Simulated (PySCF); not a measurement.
**C₄H₅F₃: NMR shielding calculation**

- system: C₄H₅F₃, SMILES C=CCC(F)(F)F
- method: GIAO PBE0/pcSseg-1 NMR shielding, non-relativistic, gas phase (PySCF 2.14.0)

The geometry comes from this level: GFN2-xTB, NEB image 8 of 0 to 8. It belongs to a series of runs on one base structure; here: NEB image 8 of 0 to 8. Figures and captions count atoms from 1; the log counts them from 0 in places.

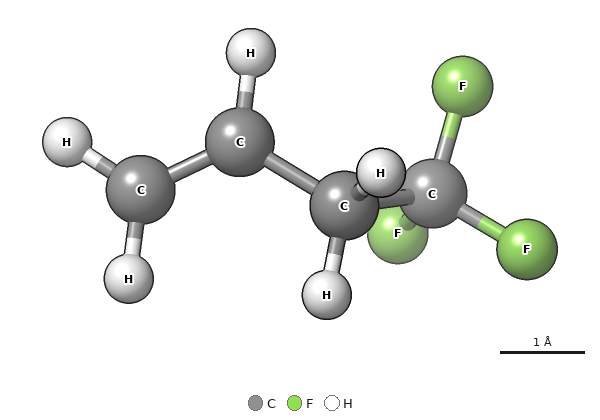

The input geometry (ball-and-stick view, seen at a tilt).

**The input**
```
{"job": {"kind": "nmr", "xc": "PBE0", "basis": "pcSseg-1", "pop": false}, "charge": 0, "multiplicity": 1}
C     -1.980700     0.233200    -0.133500
C     -0.846400     0.073800     0.519300
C      0.331800    -0.672100    -0.035500
C      1.545300     0.234300    -0.133500
F      1.339400     1.287000    -0.937200
F      2.614900    -0.415300    -0.624100
F      1.916500     0.727700     1.057000
H     -2.808200     0.772500     0.292100
H     -2.130500    -0.173900    -1.119800
H     -0.704900     0.490000     1.507100
H      0.605400    -1.504900     0.617700
H      0.118700    -1.053000    -1.035400
```

The first line tells a small driver script what to run in PySCF; the rest is the geometry in Å.

Run on 1 CPU thread, shared host.

Launch command:
```bash
OMP_NUM_THREADS=1 python <driver script> task.json out
```

**Log**
```
coarse grid: 10704 points
cycle   1  E = -454.2483198751  dE =  9.995e-01  |g| = 8.887e-01  |ddm| = 2.957e+00
cycle   2  E = -454.1206541282  dE =  1.277e-01  |g| = 1.302e+00  |ddm| = 1.069e+00
cycle   3  E = -454.3849162472  dE = -2.643e-01  |g| = 7.556e-02  |ddm| = 6.433e-01
cycle   4  E = -454.3857708379  dE = -8.546e-04  |g| = 4.658e-02  |ddm| = 8.918e-02
cycle   5  E = -454.3862609251  dE = -4.901e-04  |g| = 1.356e-02  |ddm| = 3.970e-02
cycle   6  E = -454.3863036817  dE = -4.276e-05  |g| = 2.580e-03  |ddm| = 1.042e-02
cycle   7  E = -454.3863052482  dE = -1.566e-06  |g| = 3.299e-04  |ddm| = 2.230e-03
final grid: 106504 points
cycle   8  E = -454.4473242776  dE = -4.273e-05  |g| = 7.468e-03  |ddm| = 2.146e-02
cycle   9  E = -454.4473193336  dE =  4.944e-06  |g| = 9.482e-03  |ddm| = 1.138e-02
cycle  10  E = -454.4473365212  dE = -1.719e-05  |g| = 9.939e-04  |ddm| = 5.956e-03
cycle  11  E = -454.4473367015  dE = -1.803e-07  |g| = 2.910e-04  |ddm| = 8.045e-04
cycle  12  E = -454.4473367180  dE = -1.654e-08  |g| = 1.265e-04  |ddm| = 2.701e-04
cycle  13  E = -454.4473367217  dE = -3.653e-09  |g| = 2.144e-05  |ddm| = 9.892e-05
cycle  14  E = -454.4473367218  dE = -1.007e-10  |g| = 5.041e-06  |ddm| = 1.876e-05
```

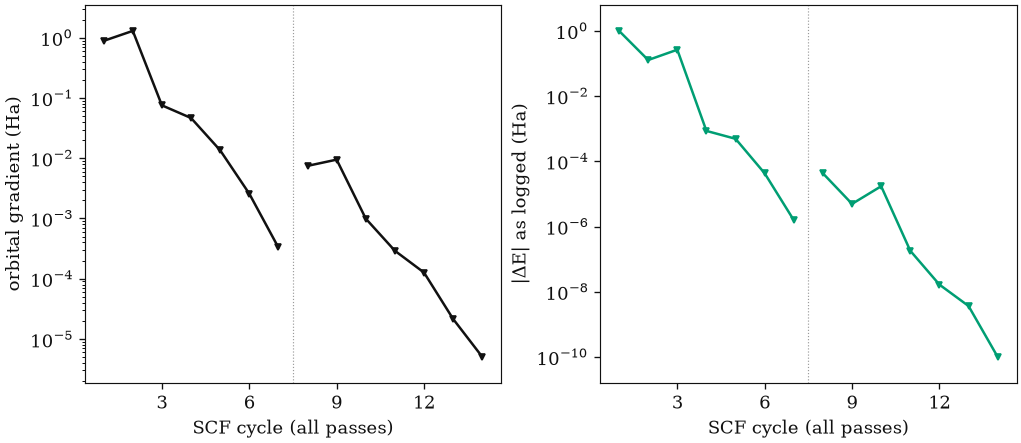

Convergence of the self-consistent field: orbital gradient and size of the energy change against the SCF cycle. The dotted line marks the change from a coarse to the final integration grid. The first 7 cycles use a coarse grid, the final grid takes over at cycle 8, and the field converges after 14 cycles in all.

```
converged SCF energy = -454.4473367218

GIAO shielding tensors (ppm)
atom      isotropic    diamagn.    paramagn.     s11        s22        s33       span
  0 C       57.566     253.736    -196.170    -58.516     73.118    158.095    216.611
  1 C       49.943     256.520    -206.577    -71.365     57.924    163.269    234.634
  2 C      141.618     249.727    -108.109    124.715    141.423    158.715     34.000
  3 C       51.952     242.352    -190.400     49.710     50.737     55.410      5.700
  4 F      252.672     475.017    -222.345    165.670    258.832    333.513    167.842
  5 F      249.513     471.320    -221.806    160.421    245.929    342.190    181.769
  6 F      257.806     474.308    -216.502    171.175    261.648    340.595    169.420
  7 H       26.053      29.220      -3.167     23.020     25.220     29.920      6.900
  8 H       26.041      31.029      -4.988     22.289     25.625     30.211      7.922
  9 H       25.475      31.431      -5.955     22.842     24.628     28.955      6.113
 10 H       28.681      29.458      -0.776     25.327     27.897     32.820      7.493
 11 H       29.010      30.987      -1.977     25.745     28.768     32.518      6.774
```

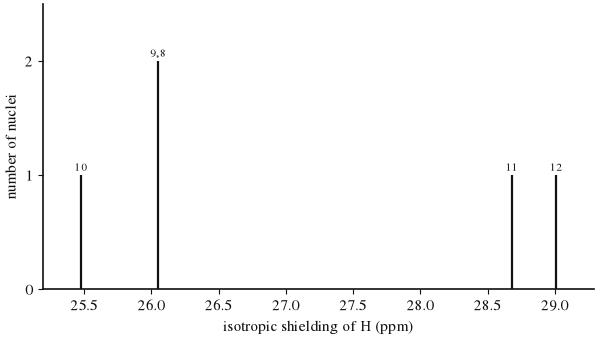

Isotropic shieldings of the hydrogen nuclei in this fixed geometry, labelled by atom number; shielding grows to the right, so chemical shift grows to the left. The least shielded is H10 (25.5 ppm), the most shielded H12 (29.0 ppm).

**Summary**

| quantity | value |
| --- | --- |
| outcome | converged |
| total energy | −454.447337 hartree |
| HOMO | −8.12 eV |
| LUMO | −0.11 eV |
| dipole moment | 2.31 D |
| isotropic shielding, C | 49.9 to 141.6 ppm |
| isotropic shielding, F | 249.5 to 257.8 ppm |
| isotropic shielding, H | 25.5 to 29.0 ppm |
| wall time | 35 s |
| peak memory | 0.72 GiB |

Hardware used: one thread of Intel Xeon at 2.5 GHz. The machine was shared with other jobs.
